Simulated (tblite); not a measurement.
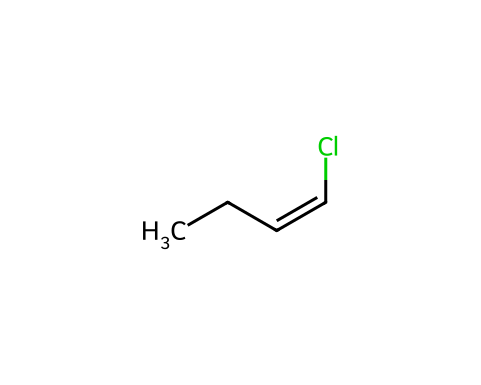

Figure made from data computed with tblite.

> Give its SMILES.

CC/C=C\Cl

> What is the molecular formula?

C4H7Cl.

> An optimisation with GFN2-xTB gave a structure of which point group?

C1. Other conformers may differ.
